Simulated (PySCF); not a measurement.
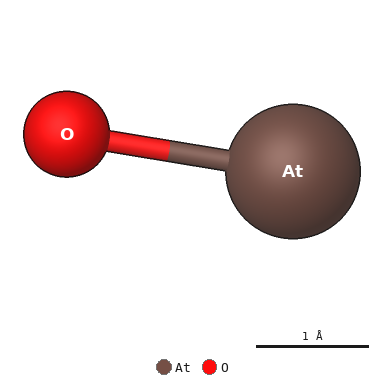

A diatomic species, drawn at its MP2/def2-SVPD (ROHF) bond length. The species is neutral and a spin doublet. Singly occupied orbitals: π↑. Program: PySCF 2.14.0; At def2-SVPD with ECP60, O def2-SVPD; scalar-relativistic core potentials.

Give the equilibrium distance, the harmonic wavenumber and the dissociation energy to ground-configuration atoms with B3LYP/def2-SVPD (UKS); BP86/def2-SVPD (UKS); LC-wPBE/def2-SVPD (UKS); MP2/def2-SVPD (ROHF); PBE0/def2-SVPD (UKS); r2SCAN/def2-SVPD (UKS).

The species is AtO.

```json
{"level": "B3LYP/def2-SVPD (UKS)", "r_e (Å)": "2.039", "ω_e (cm⁻¹)": "600", "D_e (eV)": "2.16"}
{"level": "BP86/def2-SVPD (UKS)", "r_e (Å)": "2.041", "ω_e (cm⁻¹)": "611", "D_e (eV)": "2.77"}
{"level": "LC-wPBE/def2-SVPD (UKS)", "r_e (Å)": "2.011", "ω_e (cm⁻¹)": "595", "D_e (eV)": "1.79"}
{"level": "MP2/def2-SVPD (ROHF)", "r_e (Å)": "2.078", "ω_e (cm⁻¹)": "546", "D_e (eV)": "1.57"}
{"level": "PBE0/def2-SVPD (UKS)", "r_e (Å)": "2.024", "ω_e (cm⁻¹)": "610", "D_e (eV)": "2.05"}
{"level": "r2SCAN/def2-SVPD (UKS)", "r_e (Å)": "2.032", "ω_e (cm⁻¹)": "610", "D_e (eV)": "2.29"}
```
